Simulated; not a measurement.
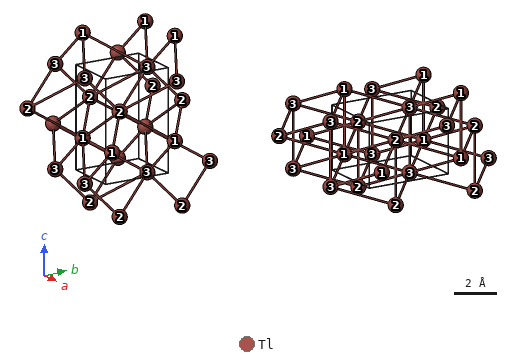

Two geometries of crystalline Tl (built on the trigonal selenium_152 type) (coarse preliminary run), drawn at one scale. One is the start of a relaxation, the other its converged end. A ball-and-stick model of the cell of the calculation, seen slightly off an axis.

Computed with DFT r2SCAN, scalar-relativistic, plane waves, PAW. (plane-wave cutoff 500 eV; k-point mesh 6 × 6 × 4; occupations gaussian; smearing width 0.1 eV; no spin polarisation; cell and atoms relaxed; force threshold 0.04 eV/Å; at most 70 steps)

**Which geometry has the lower energy?**

The right one is the relaxed one. Case: trigonal selenium type (P3_121, No. 152). The energy falls by 1187 meV per atom in 11 accepted moves (14 points after the start). The largest force component goes from 5.9 to under 0.0001 eV/Å. The pressure goes from 17.46 to 0.13 GPa. The line search rejected the trial step at point 10 of the run. The SCF was repeated twice at an unchanged geometry on a basis and grid sized afresh for the cell, which shifted the energy by 5.3 meV per atom at most. The largest moves relative to the cell, 0.62 Å, are those of Tl1, Tl2 and Tl3. Tl2 goes along +b. The volume changes by −1.3 %, with a = b 4.539 → 5.736 Å (+26.4 %), c 5.150 → 3.183 Å (−38.2 %). Some distances before and after: Tl1–Tl1 5.150 → 3.183 Å, Tl1–Tl2 2.467 → 3.477 Å, Tl1–Tl2 (another image) 3.572 → 3.477 Å. Among the angles between lasting bonds that change: Tl2–Tl1–Tl3 103.1° → 68.9°, Tl2–Tl1–Tl2 78.9° → 111.1°, Tl2–Tl1–Tl3 99.0° → 68.9°. The space group (tolerance 0.01 Å) goes from P3_121 (No. 152) to R-3m (No. 166). The run took about 5 core-minutes on a shared host.
